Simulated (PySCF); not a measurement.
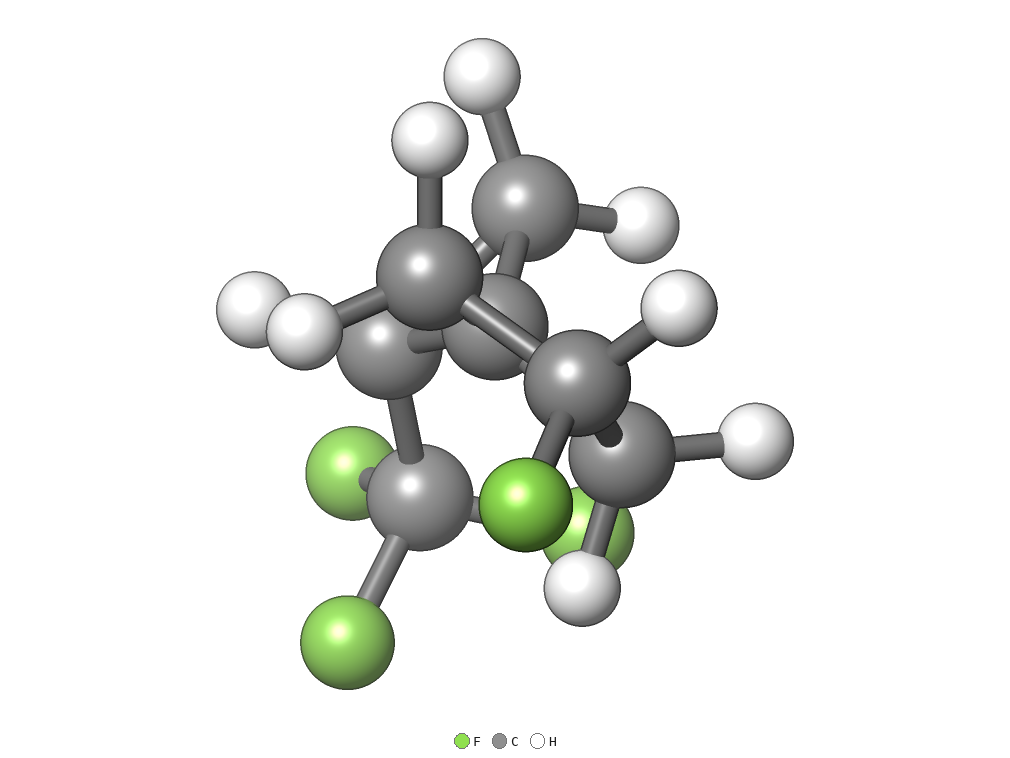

Rendered structure (ball-and-stick style).

The computed structure is the end point of a GFN2-xTB optimisation. No frequency run is at hand to confirm it as a minimum.

What does the picture show?

Formula C7H8F4. Its SMILES string is `FC(F)(F)[C@@H]1C[C@]12C[C@H](F)C2`. Independent rings (smallest set): 1 of 3 members, 1 of 4 members. Among its groups: C–F bond. The point group is C1. Coordination, clear cases only: 1 C tetrahedral.

More results for the same structure follow; atom numbers are the same in all pictures, views and colours differ.

**Geometry**

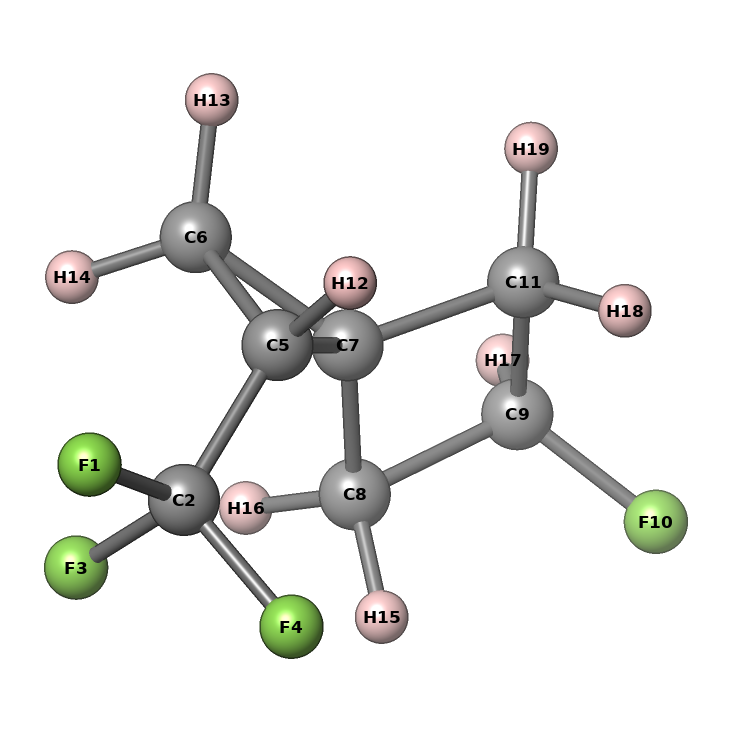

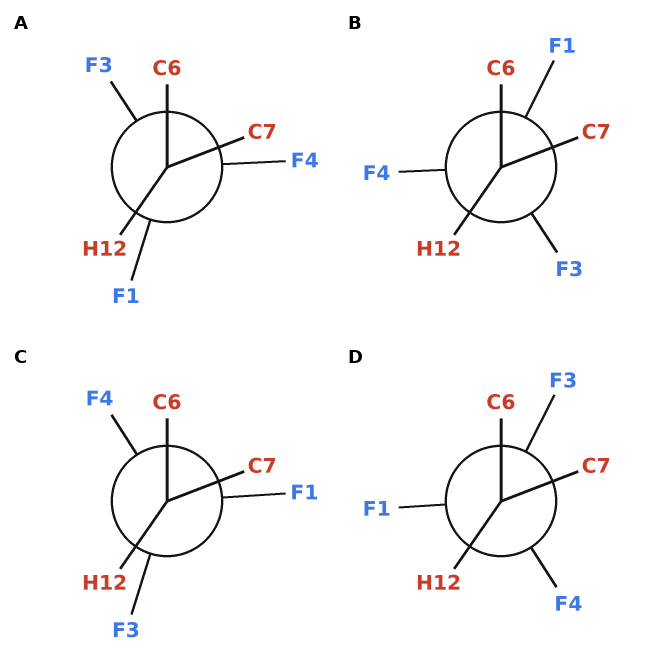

Depth is shown by fading: the farther an atom, the more it takes the colour of the background. Bonds that would overlap in a projection are set slightly apart. No frequency run is at hand to confirm it as a minimum.

**Which Newman projection shows the view along C5–C2, with C5 in front?**

D. The torsion angle C6–C5–C2–F1 is −94°, about perpendicular.

**Ring current**

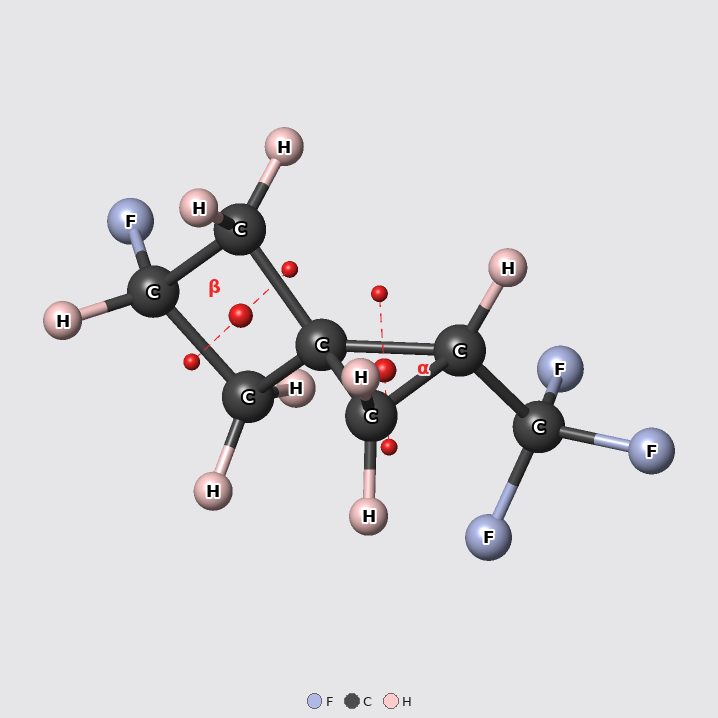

The small points mark where nucleus-independent chemical shifts (NICS) were computed: at the centre of each lettered ring and 1 Å above and below it. No frequency run is at hand to confirm it as a minimum. Properties computed with GIAO PBE0/pcSseg-1 NMR shielding, non-relativistic, gas phase (PySCF 2.14.0).

Give NICS(0), NICS(1) and the out-of-plane component NICS(1)zz for each ring (means of the two sides).

| ring | members | NICS(0) | NICS(1) | NICS(1)zz |
| --- | --- | --- | --- | --- |
| α | C3 | −43.1 | −8.9 | −21.5 |
| β | C4 | −0.3 | −0.5 | 3.2 |

Values in ppm.

**Dipole moment**

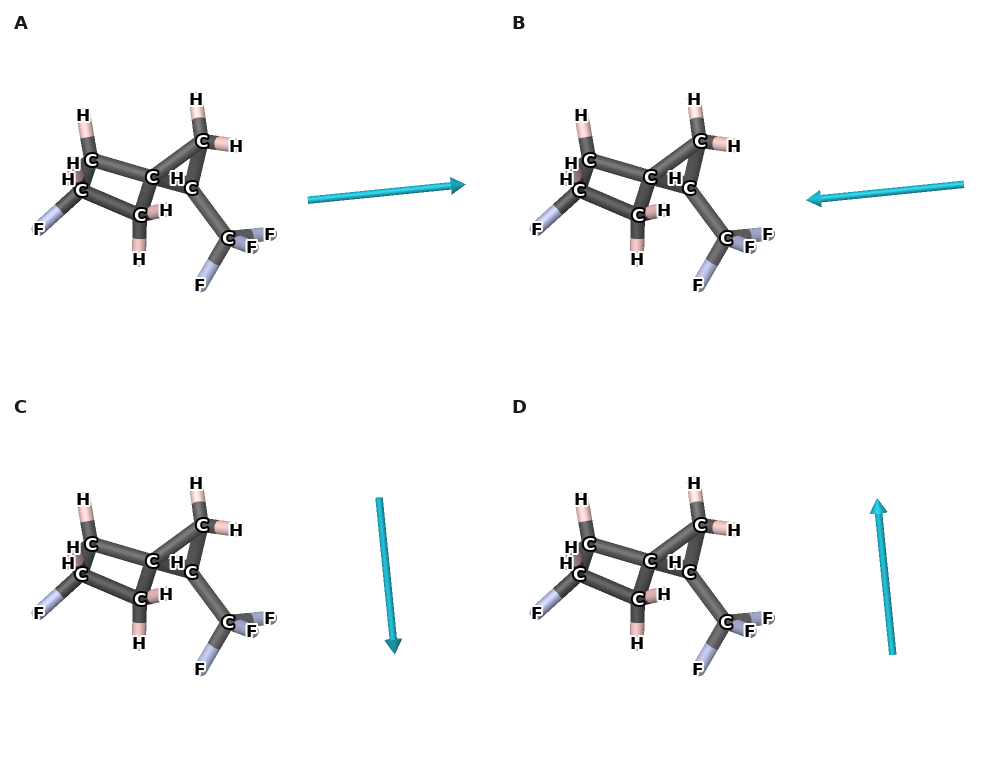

The same molecule four times, each with an arrow. No frequency run is at hand to confirm it as a minimum. Properties computed with PBE0/pcSseg-1, gas phase (PySCF 2.14.0).

**Which arrow points along the dipole moment, from the negative to the positive end?**

D. The dipole moment is 3.07 D.

**NMR shielding**

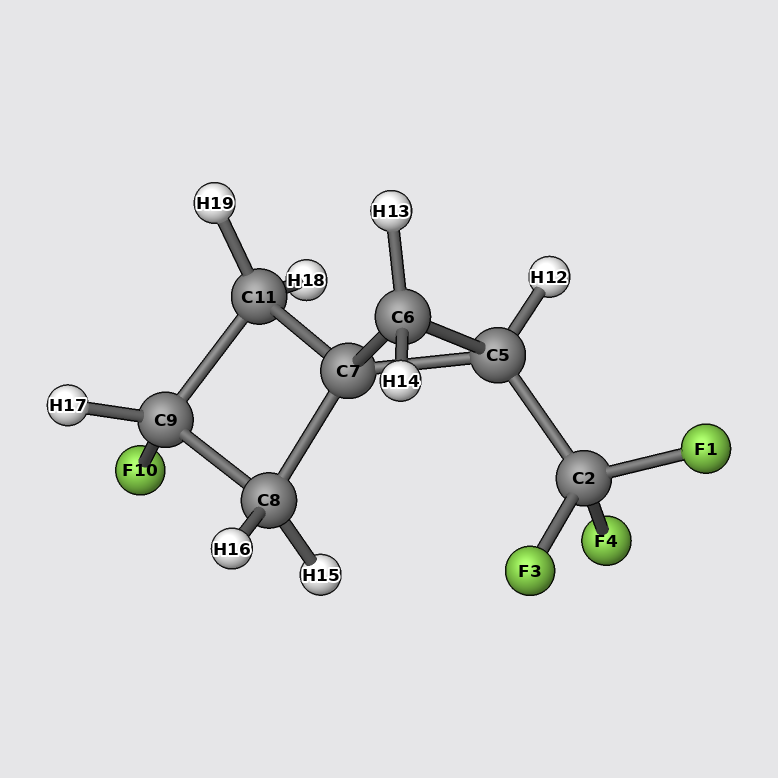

The questions are on isotropic NMR shieldings of the C atoms. No frequency run is at hand to confirm it as a minimum. Properties computed with GIAO PBE0/pcSseg-1 NMR shielding, non-relativistic, gas phase (PySCF 2.14.0).

**Which C atom is the most shielded (lowest chemical shift)?**

C7 (170.2 ppm).

**Which C atom is the least shielded (highest chemical shift)?**

C2 (51.3 ppm).

**How wide is the range of C shifts?**

118.9 ppm.

List the isotropic NMR shieldings of the C atoms.

```json
{"atom": "C2", "σ (ppm)": "51.3"}
{"atom": "C5", "σ (ppm)": "159.7"}
{"atom": "C6", "σ (ppm)": "167.7"}
{"atom": "C7", "σ (ppm)": "170.2"}
{"atom": "C8", "σ (ppm)": "148.3"}
{"atom": "C9", "σ (ppm)": "101.5"}
{"atom": "C11", "σ (ppm)": "146.1"}
```

Cost: the PBE0/pcSseg-1 NMR shielding run behind this (19 atoms in its input) took 67 s of wall time on one thread (processor not recorded).
